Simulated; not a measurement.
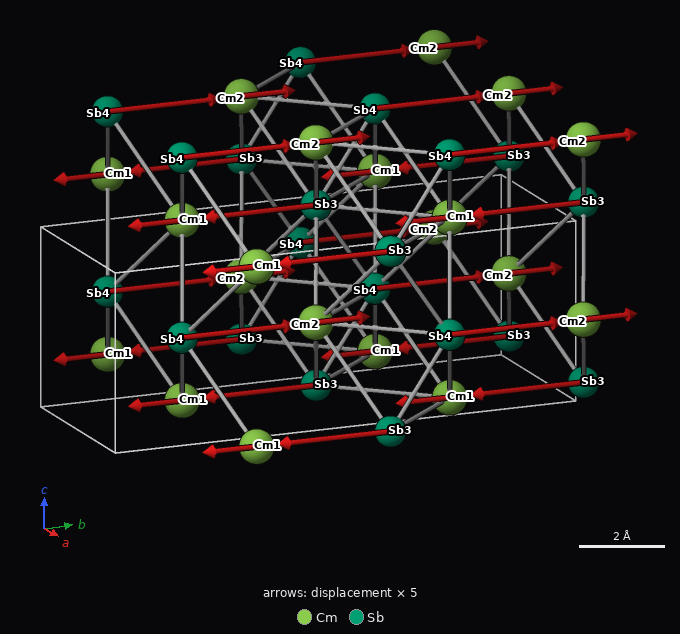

A relaxation of crystalline CmSb (built on the CrB type) (coarse preliminary run). The starting structure is drawn; red arrows show the displacements (the part carried along by the change of the cell is left out), magnified 5 times.

The picture is a ball-and-stick view of the conventional cell (2 times the calculation's cell), repeated 2 × 1 × 2 with one cell outlined, seen slightly off an axis. Lengths and directions refer to the drawn axes.

The calculation used DFT PBEsol, scalar-relativistic, plane waves, PAW. (plane-wave cutoff 420 eV; k-point mesh 4 × 4 × 4; occupations gaussian; smearing width 0.05 eV; collinear spin; cell relaxed at fixed volume; force threshold 0.04 eV/Å; at most 40 steps)

Which element moves most?

Answer. Antimony: up to 0.59 Å, against 0.29 Å for curium.

Describe the change and its energy.

Answer. The largest moves relative to the cell, 0.59 Å, are those of Sb3 and Sb4. Sb4 goes along +b. Largest moves by element: Sb 0.59 Å, Cm 0.29 Å. The drawn cell changes at constant volume: a 4.475 → 4.174 Å (−6.7 %), b 11.824 → 11.784 Å (−0.3 %), c 4.409 → 4.743 Å (+7.6 %). Among the contacts that change: Sb3–Sb4 2.674 → 3.584 Å, Cm1–Sb3 3.438 → 3.123 Å, Cm1–Sb3 (another image) 3.336 → 3.467 Å, Cm1–Sb4 3.285 → 3.160 Å. Bonds break: Sb3–Sb4 (2.67 → 3.58 Å). The space group stays Cmcm (No. 63). After 5 accepted moves (6 points after the start) the energy has fallen by 496 meV per atom. The largest force component goes from 3.6 to 0.0015 eV/Å. Pressure: −0.55 GPa at the start and −2.24 GPa at the end. The SCF was repeated once at an unchanged geometry on a basis and grid sized afresh for the cell, which shifted the energy by 0.2 meV per atom at most. The run may lie on a higher electronic state than the lowest, so the end point isn't shown to be the ground-state structure.

Time and hardware: the PBEsol fixed-volume relaxation behind this (4 atoms in its input) needed 30 s on 4 threads (processor not recorded). The program was a development build.
